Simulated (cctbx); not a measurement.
# What bonding does to the structure factors of Sr₃BiN

Sr₃BiN, cubic, space group Pm3̄m (No. 221); a = 5.259 Å. Static structure factors of the conventional cell, from a density by PBE in GPAW (a 550 eV cutoff and 5 × 5 × 5 k-points), are set against those of free spherical atoms at the same places. The cell and the atoms were relaxed with PBE first.

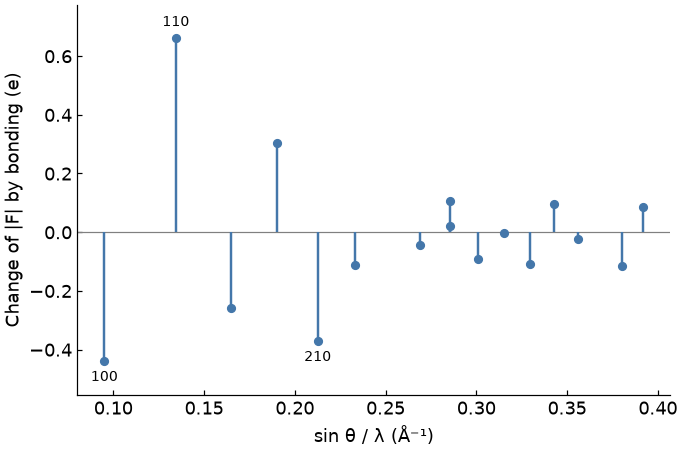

Among the reflections shown the largest change is on 110: |F| goes from 48.33 to 48.99 e, a change of +1.4 %. Past 0.27 Å⁻¹ no reflection shown changes by more than 0.12 e. The outer electrons, which bonding moves, are spread out in space, so they scatter to low angles; the compact cores rule the rest.

| reflection | d (Å) | free atoms (e) | crystal (e) | change (e) |
| --- | --- | --- | --- | --- |
| 100 | 5.259 | 37.77 | 37.33 | −0.440 |
| 110 | 3.719 | 48.33 | 48.99 | 0.660 |
| 111 | 3.036 | 162.58 | 162.32 | −0.257 |
| 200 | 2.630 | 166.92 | 167.22 | 0.304 |
| 210 | 2.352 | 35.37 | 34.99 | −0.372 |
| 211 | 2.147 | 43.00 | 42.89 | −0.112 |
| 220 | 1.859 | 149.59 | 149.55 | −0.045 |
| 221 | 1.753 | 33.68 | 33.70 | 0.021 |

The structure is taken as given: this run doesn't tell whether it is the form that the compound takes at room conditions.

Unless a measurement is named, the values are calculated.

Wall times in the study that this comes from, which may hold more runs than are used here (Sr3BiN), on shared hosts:

| program | run | level | atoms | k-mesh | cutoff | hardware | wall time |
| --- | --- | --- | --- | --- | --- | --- | --- |
| GPAW | SCF and density | PBE | 5 | 5×5×5 | 550 eV | 4 MPI ranks of Intel Xeon at 2.60GHz (Ice Lake) | 12 s |
| cctbx | structure factors | – | – | – | – | 1 thread of Intel Xeon at 2.60GHz (Ice Lake) | 0.27 s |

Each time is that of one step. Some steps read the files of earlier runs, which need not all be listed here.
